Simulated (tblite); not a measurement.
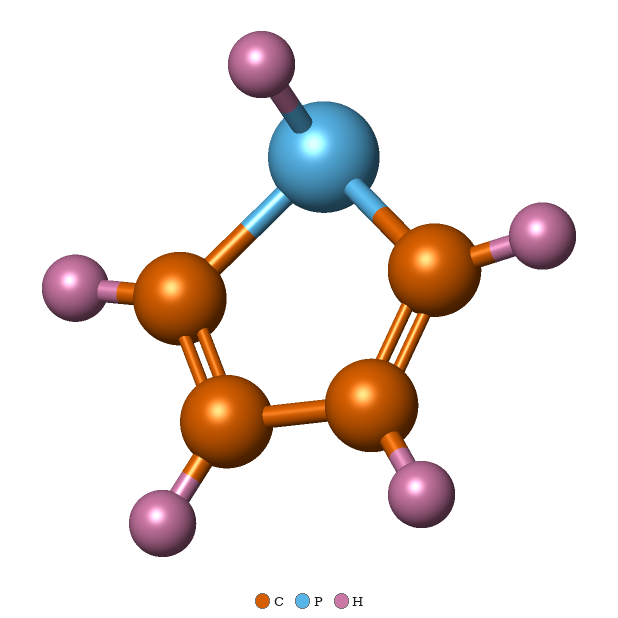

Source: calculation with tblite.

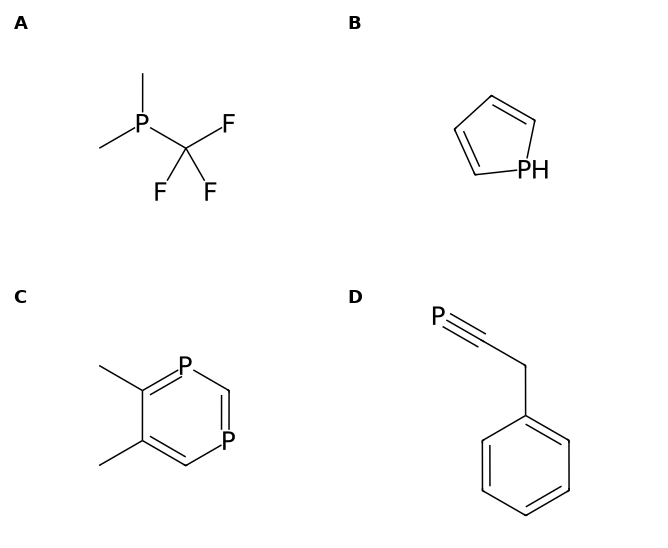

> The first picture shows one of the molecules drawn in the second. Which?

B, `c1cc[pH]c1`.
